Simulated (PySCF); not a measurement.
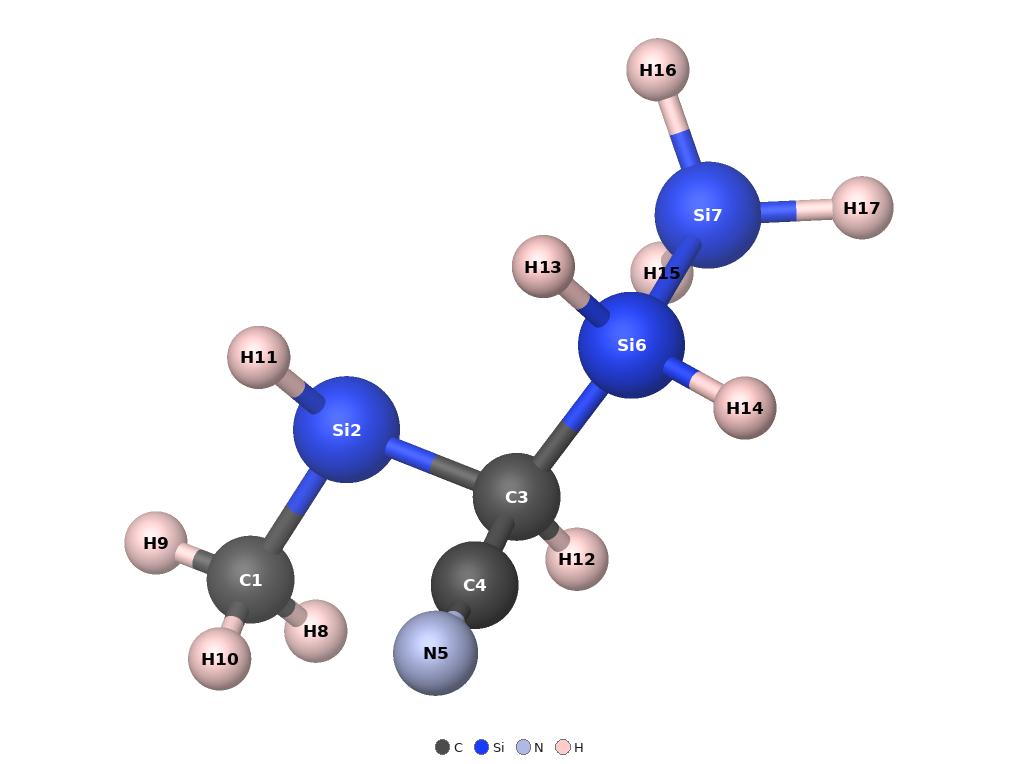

Charge 0, doublet. The computed structure is the end point of a GFN2-xTB optimisation. No frequency run is at hand to confirm it as a minimum. Level of theory: UKS B3LYP, pcH-1 on C H N Si, non-relativistic (PySCF 2.14.0). Fermi-contact and spin-dipolar terms alone, no spin-orbit part.

Question. Which nucleus has the largest dipolar (anisotropic) hyperfine coupling?

Answer. 29Si at Si2: principal values −170.7, 85.2, 85.5 MHz.

List the isotropic and dipolar parts for the nuclei with the largest dipolar parts, one of each equivalent set.

```json
{"atom": "Si2", "isotope": "29Si", "a_iso (MHz)": "−462.3", "dipolar part (MHz)": "−170.7, 85.2, 85.5"}
{"atom": "H11", "isotope": "1H", "a_iso (MHz)": "59.3", "dipolar part (MHz)": "−9.2, 0.8, 8.4"}
{"atom": "C1", "isotope": "13C", "a_iso (MHz)": "23.1", "dipolar part (MHz)": "−4.3, −4.0, 8.3"}
{"atom": "C3", "isotope": "13C", "a_iso (MHz)": "32.0", "dipolar part (MHz)": "−3.6, −3.3, 6.9"}
{"atom": "H8", "isotope": "1H", "a_iso (MHz)": "3.2", "dipolar part (MHz)": "−4.3, −2.5, 6.8"}
{"atom": "H9", "isotope": "1H", "a_iso (MHz)": "0.6", "dipolar part (MHz)": "−4.2, −2.3, 6.5"}
{"atom": "H12", "isotope": "1H", "a_iso (MHz)": "−2.2", "dipolar part (MHz)": "−3.9, −2.3, 6.2"}
{"atom": "C4", "isotope": "13C", "a_iso (MHz)": "28.6", "dipolar part (MHz)": "−3.8, −1.1, 4.9"}
```

The geometry is semi-empirical. Around Si such bond lengths and angles can be off by a tenth of an ångström or more and by several degrees, and values that hang on the shape move with them.

Time and hardware: the PySCF run behind this (17 atoms in its input) needed 2.1 min (wall time) on one thread of Arm Neoverse V2, with a peak memory of 1.2 GiB. The host was shared, so the time is rough.
